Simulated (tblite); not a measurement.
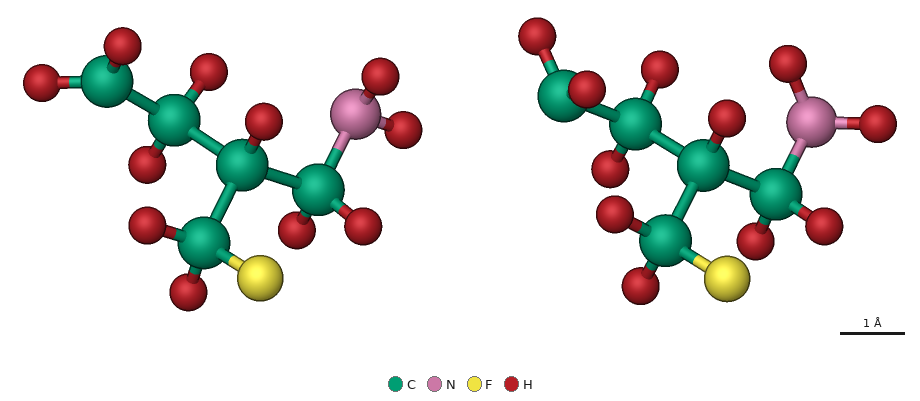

Two geometries of C$_{5}$H$_{11}$FN (multiplicity 2), drawn at one scale. One is the start of a relaxation, the other its converged end. The picture is a ball-and-stick view, seen at a tilt.

Computed with tblite, GFN2-xTB geometry optimisation, gas phase. 

Question: Which geometry has the lower energy?

Answer: The left one is the relaxed one. After 117 geometry steps the energy has fallen by 0.868 eV. The largest move after the best rigid fit is that of an H atom, 0.98 Å. Largest moves by element: H 0.98 Å, C 0.24 Å, N 0.16 Å, F 0.14 Å. Among the contacts that change: H–N 1.063 → 1.014 Å, C–H 1.116 → 1.073 Å, C–C 1.494 → 1.532 Å, C–H 1.127 → 1.094 Å. Bond angles that change, for instance: C–C–H 108.9° → 121.2°, C–C–H 109.5° → 120.2°, C–C–H 112.8° → 105.1°. Groups turn about C–N by about 55°.

Timing: the GFN2-xTB geometry optimisation behind this (18 atoms in its input) needed 0.65 s of wall time on one thread of Arm Neoverse V1, with a peak memory of 0.18 GiB. The host was shared, so the time is rough.
